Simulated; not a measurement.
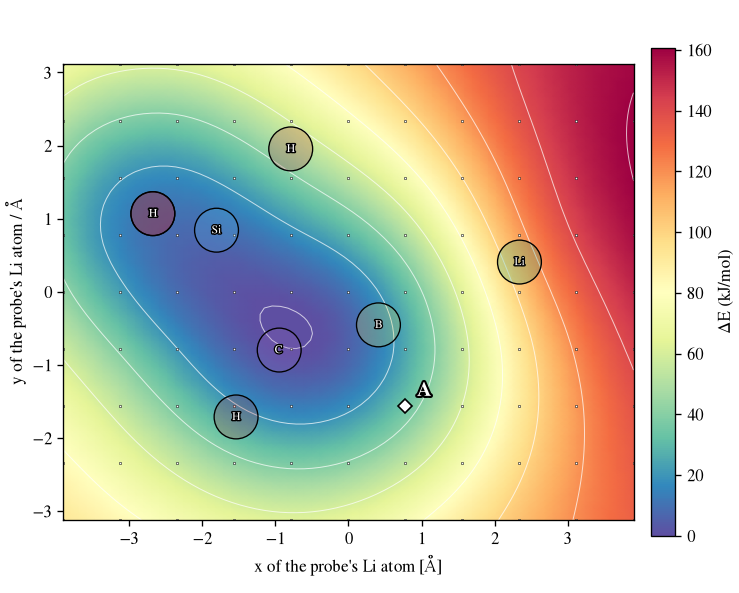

CH₄BLiSi (SMILES [Li][B]=C[SiH3]) with the probe Li+. 
- The probe is moved over a plane parallel to the molecule's main plane, 3.30 Å above it.
- The first coordinate is: x of the probe's Li atom; the second: y of the probe's Li atom.
- Nothing is relaxed (molecule and probe rigid).
- The scan uses an 11 × 9 grid.
- Points are written as (first, second).
- Energies are in kJ/mol, from the lowest grid point.
- All numbers below come from RKS PBE-D4/def2-TZVP.

In the figure: a smooth colour map with a few white contour lines, dots at the grid points, labelled circles for the molecule's atoms, projected on the plane, the point A. Between grid points the surface is interpolated.

Which way does the force act at A, and how strong is it?

A, at (0.78 Å, −1.56 Å), is not a stationary point. The computed force is 0.36 eV/Å in the plane, pointing up and left in the picture (components −0.29 and 0.21 eV/Å).

Run time: the run behind this (9 atoms in its input) took 10 min of wall time on one thread of Arm Neoverse V1. Launch command: `dft run input.yaml --threads 1 --pin off --max-ram 2560MiB --backend cpu --events-out ev --progress --plain --runs-dir out`. The host was shared, and the program was a development build.
